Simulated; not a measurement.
**CsAs: one candidate of a structure search**

Where does this trial cell of CsAs go when cell and atoms are let free?

Program: an electronic-structure code. Level of theory: DFT PBE, scalar-relativistic, plane waves, PAW. These are calculated values, not measurements.

**1. The structure to begin with**

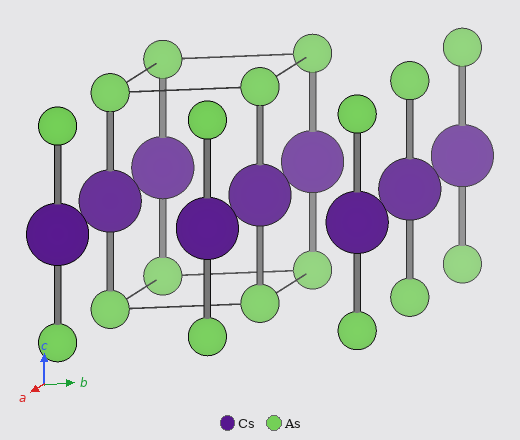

The starting structure, seen slightly off an axis (caesium purple, arsenic green). 2×2×1 cells are drawn. Atoms on the faces are drawn again on the opposite ones.

Coordinates:

```
CELL_PARAMETERS angstrom
4.10943 0.00000 0.00000
-2.05471 3.55887 0.00000
0.00000 0.00000 6.02404
ATOMIC_POSITIONS crystal
Cs 0.00000 0.00000 0.50000
As 0.00000 0.00000 0.00000
```

The cell is invented: random cell by space group and Wyckoff sites (P6/mmm, No. 191). Lengths come from tabulated atomic sizes and are only a guess.

**2. Probe: one point on a coarse mesh**

Contents of input.yaml:

```yaml
crystal:
  lattice:
    - [4.10942712, 0.0, 0.0]
    - [-2.05471356, 3.55886829, 0.0]
    - [0.0, 0.0, 6.02403743]
  atoms:
    - { symbol: Cs, position: [0.0, 0.0, 0.5] }
    - { symbol: As, position: [0.0, 0.0, 0.0] }
basis:
  ecutwfc: 420
kpoints:
  mp_grid: { grid: [6, 6, 4] }
hamiltonian:
  xc: pbe
scf:
  occupations: { method: gaussian, width: 0.1 }
  lower_state_search: "off"
output:
  forces: true
  stress: true
  eigenvalues: true
```

Started as:

```console
dft run input.yaml --threads 1 --pin off --max-ram 2560MiB --backend cpu --events-out ev --progress --plain --runs-dir out
```

What it wrote (excerpt; [...] marks lines left out):

```text
Warning: RAYON_NUM_THREADS=1 ignored (pool sized by the plan → 1); use --threads N
[...]
Pseudopotentials: kind: paw
Pseudopotential: Cs, paw, valence charge 9, recommended cutoff 420 eV (normal), Cs.paw
Pseudopotential: As, paw, valence charge 15, recommended cutoff 420 eV (normal), As.paw
Functional definition: PBE
[...]
Crystal: 2 atoms, lattice volume = 88.101 Å³
Basis set: ecut = 420 eV, 1713 PW (Γ), exchange–correlation on 60×60×90 points (8 copies of the dense FFT grid, shifted against one another)
Bands: 16, of which v1, the nominal top of the filled ones, is band 12 counted from 1 (11 counted from 0)
Symmetry: 24 space group operations
Space group: P6/mmm (ITA 191), of the structure as read, at distance tolerance 4.4e-5 Å
[...]
SCF converged after 7 iterations
Free energy (F): -10525.123027 eV
[...]
E sigma→0 (E₀):  -10525.116052 eV
Entropy (-TS):   -0.013950 eV (-6.975 meV/atom)
Fermi energy:    5.319224 eV
[...]
--- Forces (eV/Å), atoms counted from 1 ---
  atom   1  Cs    -0.00000000    -0.00000000     0.00000000
  atom   2  As    -0.00000000     0.00000000     0.00000000
[...]
--- Stress (GPa, compression-positive) ---
       -1.144651      -0.000000      -0.000000
       -0.000000      -1.144651      -0.000000
       -0.000000      -0.000000       9.952130
  P = ⅓ Tr σ = 2.5543 GPa (25.543 kbar)
--- Band table (eV; the first three rows and the last of 21) ---
  k-point 0: bands = ["-29.7272", "-29.7272", "-29.6571", "-29.6571", "-29.6381", "-17.6205", "-4.7275", "-4.4917", "-3.9681", "-3.9681", "5.7547", "5.8438", "6.5686", "6.5686", "9.2797", "9.2797"]
[...]
```

Run time: 1.2 s. Hardware: 1 thread of Intel Xeon 6975P-C (Granite Rapids), shared host; peak memory 0.42 GiB.

From the probe: pressure 2.6 GPa, largest force 0.00 eV/Å, gap on this mesh none (metal). A guess like this is first relaxed loosely on the coarse mesh.

[end of part 1 of 3]
